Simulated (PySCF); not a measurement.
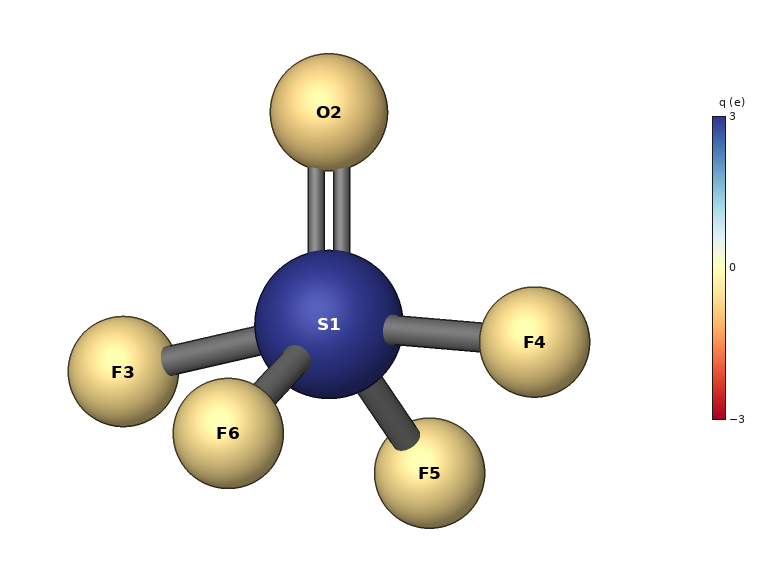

Atoms are coloured by their atomic polar tensor charges. Computed geometry: PBE0/def2-TZVP optimisation. Level of theory: RKS-based PBE0, S def2-TZVP, O def2-TZVP, F def2-TZVP; non-relativistic; density fitting (PySCF 2.14.0).

Q: Which atom carries the highest charge (most positive or least negative)?

A: S1 (2.95 e).

Q: And the lowest?

A: O2 (−0.67 e).

List the atomic polar tensor charges.

| atom | value (e) |
| --- | --- |
| S1 | 2.95 |
| O2 | −0.67 |
| F3 | −0.59 |
| F4 | −0.59 |
| F5 | −0.55 |
| F6 | −0.55 |

Timing: the PySCF run behind this (6 atoms in its input) took 91 s on 8 threads (processor not recorded).
